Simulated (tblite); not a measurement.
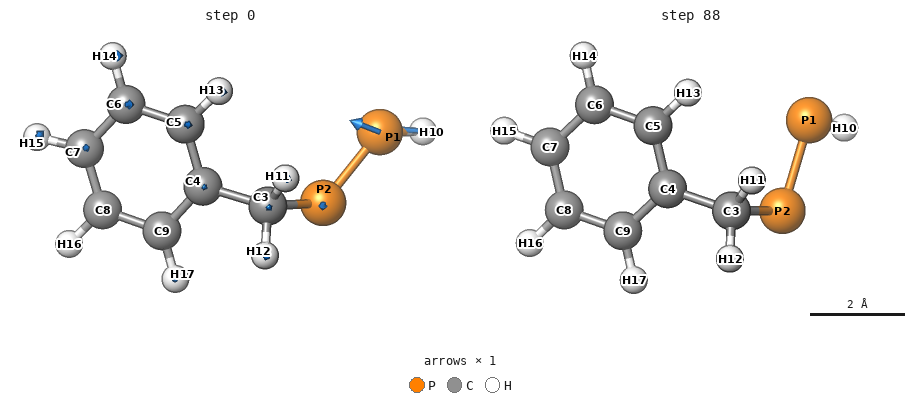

The structure of C7H8P2 before (left) and after (right) a relaxation, at one scale. The blue arrows give the displacements, at their true length.

The picture is a ball-and-stick view, seen at a tilt.

These are results of GFN2-xTB geometry optimisation, gas phase in tblite 0.8.0, not measurements. 

### Summarise the run.

Over 88 geometry steps the energy falls by 31.4 kcal/mol. The atom that moves furthest after the best rigid fit is H10 (0.87 Å). Largest moves by element: H 0.87 Å, P 0.76 Å, C 0.21 Å. Among the contacts that change: P1–H10 1.455 → 1.400 Å, P2–C3 1.842 → 1.882 Å, P1–P2 1.986 → 2.023 Å, C4–C9 1.372 → 1.390 Å. Among the angles between lasting bonds that change: P2–P1–H10 123.9° → 93.2°, P1–P2–C3 125.5° → 100.2°, P2–C3–C4 113.3° → 108.7°.

Cost: the GFN2-xTB geometry optimisation behind this (17 atoms in its input) needed 0.79 s of wall time on one thread of Arm Neoverse V1, with a peak memory of 0.18 GiB. The host was shared, so the time is rough.
